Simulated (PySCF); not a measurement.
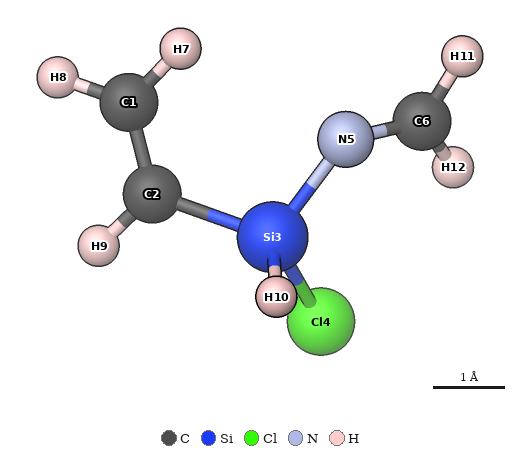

Fig. 1: The input geometry of the first run (ball-and-stick view, seen at a tilt; atoms are numbered from 1 in the order of the input). Bond lengths as drawn: Cl–Si 2.09 Å, C–C 1.34 Å, C–H 1.10 to 1.11 Å, C–N 1.26 Å, C–Si 1.85 Å, H–Si 1.49 Å and N–Si 1.74 Å.

# Two runs on C3H6ClNSi

System: C3H6ClNSi.
Method of the first run: TDDFT PBE0/def2-SVPD, vertical, gas phase, core orbitals frozen in the response (PySCF 2.14.0).

The geometry comes from this level: PBE0-D3(BJ)/def2-SVP. Text and figures count atoms from 1; the logs count them from 0 in places.

## The input, the first run
```
{"job": {"kind": "uv", "xc": "PBE0", "basis": "def2-SVPD", "ip": true}, "charge": 0, "multiplicity": 1}
C      0.250497    -2.012479     1.050944
C     -0.176395    -3.264565     0.849381
Si    -1.725452    -3.642187    -0.094586
Cl    -2.920834    -4.907974     1.059969
N     -2.539688    -2.140927    -0.435158
C     -3.724279    -1.834307    -0.127320
H     -0.301816    -1.152763     0.656438
H      1.164632    -1.795782     1.614705
H      0.403494    -4.100033     1.261920
H     -1.483119    -4.344205    -1.381665
H     -4.131444    -0.841791    -0.394488
H     -4.417286    -2.510548     0.415095
```

The first line tells a small driver script what to run in PySCF; the rest is the geometry in Å.

Launched with:
```bash
OMP_NUM_THREADS=1 python <driver script> task.json out
```

Hardware: 1 CPU thread, shared host.

## Output (the first run)
```
coarse grid: 11288 points
cycle   1  E = -921.4214998351  dE =  4.545e-01  |g| = 4.382e-01  |ddm| = 4.938e+00
cycle   2  E = -921.3658838328  dE =  5.562e-02  |g| = 6.636e-01  |ddm| = 1.992e+00
cycle   3  E = -921.4672355223  dE = -1.014e-01  |g| = 1.271e-01  |ddm| = 1.295e+00
cycle   4  E = -921.4710534824  dE = -3.818e-03  |g| = 2.511e-02  |ddm| = 2.091e-01
cycle   5  E = -921.4712167251  dE = -1.632e-04  |g| = 4.826e-03  |ddm| = 4.629e-02
cycle   6  E = -921.4712236830  dE = -6.958e-06  |g| = 9.719e-04  |ddm| = 1.022e-02
final grid: 100520 points
cycle   7  E = -921.5734343875  dE = -1.946e-05  |g| = 6.067e-03  |ddm| = 8.386e-02
cycle   8  E = -921.5734303216  dE =  4.066e-06  |g| = 7.347e-03  |ddm| = 2.223e-02
cycle   9  E = -921.5734438928  dE = -1.357e-05  |g| = 1.435e-03  |ddm| = 1.319e-02
cycle  10  E = -921.5734443678  dE = -4.750e-07  |g| = 1.973e-04  |ddm| = 2.298e-03
cycle  11  E = -921.5734443767  dE = -8.858e-09  |g| = 6.017e-05  |ddm| = 4.290e-04
cycle  12  E = -921.5734443775  dE = -7.967e-10  |g| = 3.388e-05  |ddm| = 1.362e-04
cycle  13  E = -921.5734443778  dE = -2.901e-10  |g| = 7.130e-06  |ddm| = 4.311e-05
converged SCF energy = -921.5734443778

Static polarisability (au): isotropic 83.175, principal 66.176 88.368 94.981

Singlet excitations
state   eV       nm        f      main configurations
  1   4.1652    297.7   0.00009   H->L 0.97
  2   5.5743    222.4   0.01785   H->L+1 0.97
  3   6.0253    205.8   0.00547   H-1->L 0.97
  4   6.3867    194.1   0.02031   H-2->L 0.57, H-2->L+1 0.37
  5   6.4695    191.6   0.03126   H-2->L+1 0.54, H-2->L 0.40
  6   6.9237    179.1   0.00749   H-3->L 0.97
  7   7.0243    176.5   0.14475   H-1->L+1 0.36, H->L+2 0.35, H->L+3 0.20
  8   7.0583    175.7   0.05967   H->L+2 0.61, H-1->L+1 0.18, H->L+3 0.13
  9   7.1528    173.3   0.14216   H->L+3 0.59, H-1->L+1 0.27
 10   7.3501    168.7   0.02399   H-3->L+1 0.68, H-4->L+1 0.15

Triplet excitations (Tamm-Dancoff, eV): 3.5249 4.1385 4.9512 5.4488
Vertical ionisation energy (delta-SCF) = 9.4358 eV
Vertical electron affinity (delta-SCF) = -0.5297 eV
```

For the second run the input was changed thus:
```diff
-"basis": "def2-SVPD"
-"ip": true
+"basis": "6-31G*"
```

Predict how the results change.

The total energy of the second run is 188.4 kcal/mol lower, which measures the change of settings and not a stability. The HOMO goes from −7.48 to −7.32 eV. The LUMO goes from −1.25 to −0.90 eV. The dipole moment goes from 1.34 to 1.55 D. The lowest excitation goes from 4.17 to 4.30 eV. The strongest computed line goes from 7.02 to 7.31 eV (the strongest in each run, whichever transition that is). Diffuse functions give room to the loosely bound empty orbitals, which lowers the LUMO. The number of SCF iterations is the same. The basis functions go from 179 to 104.

## Output (the second run)
```
coarse grid: 11288 points
cycle   1  E = -921.8784183277  dE =  5.184e-01  |g| = 4.623e-01  |ddm| = 3.242e+00
cycle   2  E = -921.8284137269  dE =  5.000e-02  |g| = 6.627e-01  |ddm| = 1.076e+00
cycle   3  E = -921.9307578772  dE = -1.023e-01  |g| = 1.366e-01  |ddm| = 6.465e-01
cycle   4  E = -921.9352787736  dE = -4.521e-03  |g| = 2.145e-02  |ddm| = 1.384e-01
cycle   5  E = -921.9353992469  dE = -1.205e-04  |g| = 4.307e-03  |ddm| = 2.807e-02
cycle   6  E = -921.9354049035  dE = -5.657e-06  |g| = 9.659e-04  |ddm| = 6.825e-03
final grid: 100520 points
cycle   7  E = -921.8737319434  dE = -1.582e-05  |g| = 6.725e-03  |ddm| = 1.676e-02
cycle   8  E = -921.8737280745  dE =  3.869e-06  |g| = 7.886e-03  |ddm| = 1.441e-02
cycle   9  E = -921.8737439708  dE = -1.590e-05  |g| = 1.482e-03  |ddm| = 8.137e-03
cycle  10  E = -921.8737444931  dE = -5.223e-07  |g| = 2.078e-04  |ddm| = 1.266e-03
cycle  11  E = -921.8737445027  dE = -9.572e-09  |g| = 6.384e-05  |ddm| = 2.540e-04
cycle  12  E = -921.8737445036  dE = -8.695e-10  |g| = 3.670e-05  |ddm| = 8.835e-05
cycle  13  E = -921.8737445039  dE = -3.290e-10  |g| = 6.338e-06  |ddm| = 3.244e-05
converged SCF energy = -921.8737445039

Static polarisability (au): isotropic 67.074, principal 47.441 74.435 79.345

Singlet excitations
state   eV       nm        f      main configurations
  1   4.3017    288.2   0.00025   H->L 0.97
  2   5.7890    214.2   0.02516   H->L+1 0.96
  3   6.1506    201.6   0.00584   H-1->L 0.96
  4   6.5941    188.0   0.02445   H-2->L 0.69, H-2->L+1 0.26
  5   6.7029    185.0   0.02350   H-2->L+1 0.65, H-2->L 0.28
  6   7.0896    174.9   0.00394   H-3->L 0.99
  7   7.3101    169.6   0.30872   H-1->L+1 0.80
  8   7.4183    167.1   0.01056   H->L+2 0.95
  9   7.5464    164.3   0.01511   H-3->L+1 0.74, H-4->L+1 0.11
 10   7.5970    163.2   0.02083   H-4->L 0.57, H-5->L 0.17, H-3->L+1 0.12

Triplet excitations (Tamm-Dancoff, eV): 3.6476 4.1582 4.9845 5.5968
```

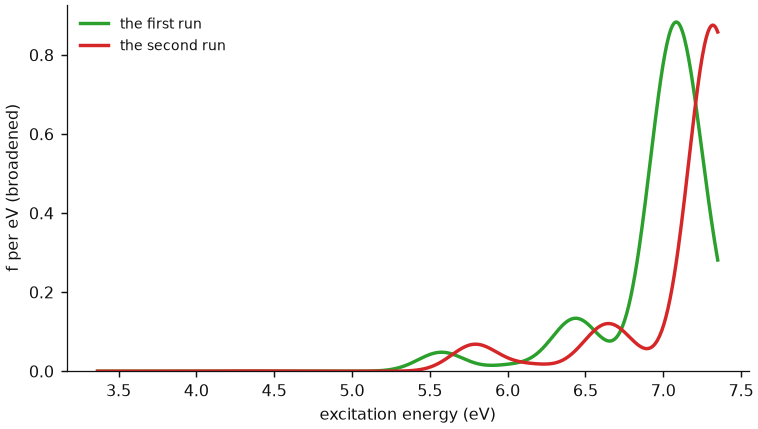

Fig. 2: Absorption of the two runs from their computed states, each broadened by a Gaussian of 0.35 eV full width; the range ends where the shorter list of states ends.

## The two runs side by side

| quantity | the first run | the second run |
| --- | --- | --- |
| outcome | converged | converged |
| total energy (hartree) | −921.573444 | −921.873745 |
| HOMO (eV) | −7.48 | −7.32 |
| LUMO (eV) | −1.25 | −0.90 |
| dipole moment (D) | 1.34 | 1.55 |
| lowest excitation (eV) | 4.17 | 4.30 |
| SCF iterations | 13 | 13 |
| strongest computed line (eV) | 7.02 | 7.31 |
| basis functions | 179 | 104 |
| wall time (shared host) | 2 min | 14 s |

Hardware used for the timed runs behind this: one thread of Arm Neoverse V1. The machines were shared with other jobs.
